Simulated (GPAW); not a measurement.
# Charge redistribution in MgF₂

MgF₂, tetragonal, space group P4₂/mnm (No. 136), a = 4.672 Å and c = 3.075 Å. The map shows the electron density less that of free, spherical, neutral atoms set at the same places, in a plane through a Mg atom and its nearest F neighbour. It comes from a density by PBE in GPAW (a 550 eV cutoff and 4 × 4 × 6 k-points). The geometry is the one relaxed with PBE. Orange marks more electrons than in the free atoms, purple fewer; grey discs hide the 0.65 Å about each nucleus in or near the plane.

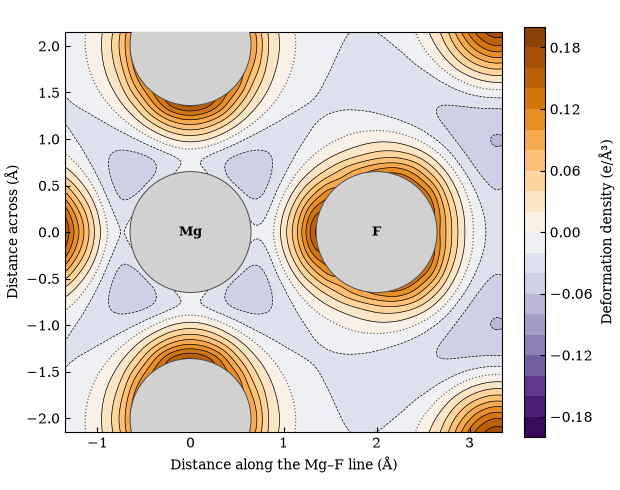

Mg and F are 2.00 Å apart. Halfway between them the deformation density is 0.032 e/Å³. Hardly any density gathers halfway, as is usual where the bonding is mostly ionic. Counted over the region closer to an atom than to any other, the charges are F −0.16 e and Mg +0.33 e (positive where electrons were lost). In the whole cell, more than half an ångström from the nuclei, the deformation density runs from −0.071 to 0.205 e/Å³.

Values given without a source come from calculations.

Measured cost: 14 s on 4 MPI ranks of Arm Neoverse V1, shared host (GPAW, SCF and density, PBE, MgF2, 6 atoms, k-mesh 6×4×4, cutoff 550 eV).
